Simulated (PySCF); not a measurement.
**Single-point calculation of TaH4**

The run: single-point calculation of TaH4 (Ta(H)4), multiplicity 2. Method and program: UKS PBE, Ta def2-SVP with ECP60, H def2-SVP; non-relativistic Hamiltonian with a scalar-relativistic core potential; density fitting (PySCF 2.14.0).

Some settings of this run were made unusual or wrong on purpose.

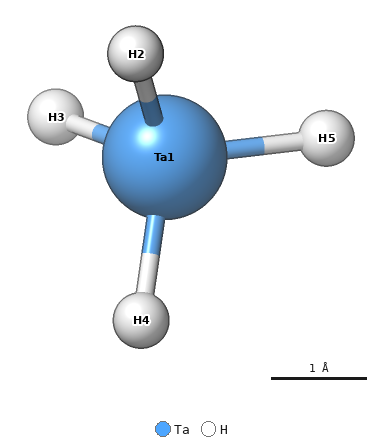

The input geometry (ball-and-stick view, seen at a tilt; atoms are numbered from 1 in the order of the input). Sticks mark near contacts.

## The input
```python
mol = gto.M(atom='''
Ta    -0.00000    -0.00000    -0.00000
H      1.48601    -0.00000     0.97582
H      0.00000     1.48601    -0.97582
H     -1.48601     0.00000     0.97582
H     -0.00000    -1.48601    -0.97582''',
    basis={'Ta': 'def2-SVP', 'H': 'def2-SVP'},
    ecp={'Ta': 'def2-SVP'},
    charge=0, spin=1)
mf = dft.UKS(mol, xc='PBE')
mf.grids.atom_grid = (15, 26)  # f atoms: at least (60, 302), unpruned
mf = mf.density_fit()  # Ta def2-universal-JKFIT, H def2-universal-JKFIT
mf.conv_tol = 1e-08; mf.max_cycle = 55
mf.kernel(dm0)
```

The script is an equivalent of the set-up of the self-consistent field. The run itself was carried out by a driver, which started from the orbitals of the step before it where there was one and computed the further properties.

Hardware: 2 threads of Arm Neoverse V1, 24 GiB of memory available, shared host.

Command:
```bash
OMP_NUM_THREADS=2 python <driver script>
```

## The program's output
```
init E= -58.9094892254819
  HOMO = -0.190124440544  LUMO = -0.164913405301  gap/eV = 0.68603
cycle= 1 E= -59.2506261011379  delta_E= -0.341  |g|= 0.315  |ddm|= 1.73
  HOMO = -0.0601394156519  LUMO = -0.0359148281772  gap/eV = 0.65918
cycle= 2 E= -59.0778585632046  delta_E= 0.173  |g|= 0.558  |ddm|= 1.25
  HOMO = -0.177682690817  LUMO = -0.147289621525  gap/eV = 0.82704
cycle= 3 E= -59.33017840308  delta_E= -0.252  |g|= 0.0187  |ddm|= 0.843
  HOMO = -0.174733442059  LUMO = -0.137865453808  gap/eV = 1.00323
cycle= 4 E= -59.3304734899719  delta_E= -0.000295  |g|= 0.00306  |ddm|= 0.0402
  HOMO = -0.176524246741  LUMO = -0.139743864495  gap/eV = 1.00085
cycle= 5 E= -59.3304852925689  delta_E= -1.18e-05  |g|= 0.000592  |ddm|= 0.00859
  HOMO = -0.176270079943  LUMO = -0.13951235547  gap/eV = 1.00023
cycle= 6 E= -59.3304858272868  delta_E= -5.35e-07  |g|= 0.000112  |ddm|= 0.00173
  HOMO = -0.176294769441  LUMO = -0.139541161145  gap/eV = 1.00012
cycle= 7 E= -59.3304858655772  delta_E= -3.83e-08  |g|= 2.9e-05  |ddm|= 0.00057
  HOMO = -0.176288599926  LUMO = -0.13954860268  gap/eV = 0.99975
cycle= 8 E= -59.3304858673572  delta_E= -1.78e-09  |g|= 3.65e-06  |ddm|= 0.000124
  HOMO = -0.176288113691  LUMO = -0.139547474857  gap/eV = 0.99976
```

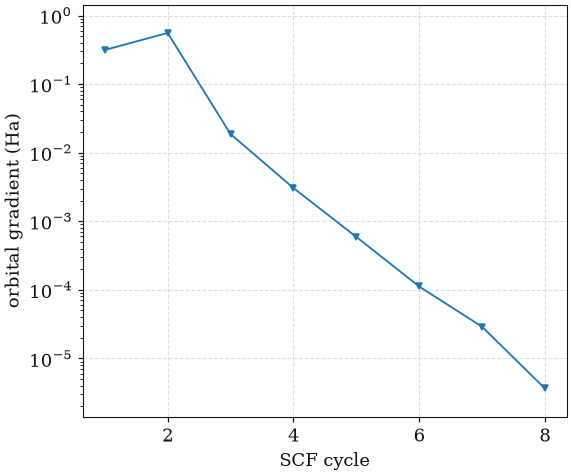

Convergence of the self-consistent field: orbital gradient against the SCF cycle. The residual falls almost steadily, with no more than small rises.

```
Extra cycle  E= -59.3304858673683  delta_E= -1.1e-11  |g|= 4.55e-06  |ddm|= 1.49e-05
converged SCF energy = -59.3304858673683  <S^2> = 0.75258766  2S+1 = 2.002586
```

## What the run reported

| quantity | value |
| --- | --- |
| outcome | converged |
| total energy | −59.330486 hartree |
| ⟨S²⟩ | 0.753 |
| largest force (length of the vector) | 0.564 eV/Å |
| dipole moment | 0.00 D |
| wall time | 0.6 s (CPU time 1.1 s) |
| peak memory | 1.3 GiB |

## What went wrong

Some settings of this run were drawn to be unusual or wrong (changed: grid = [15, 26]). It converged; results that depend on the unusual settings are not reference values.
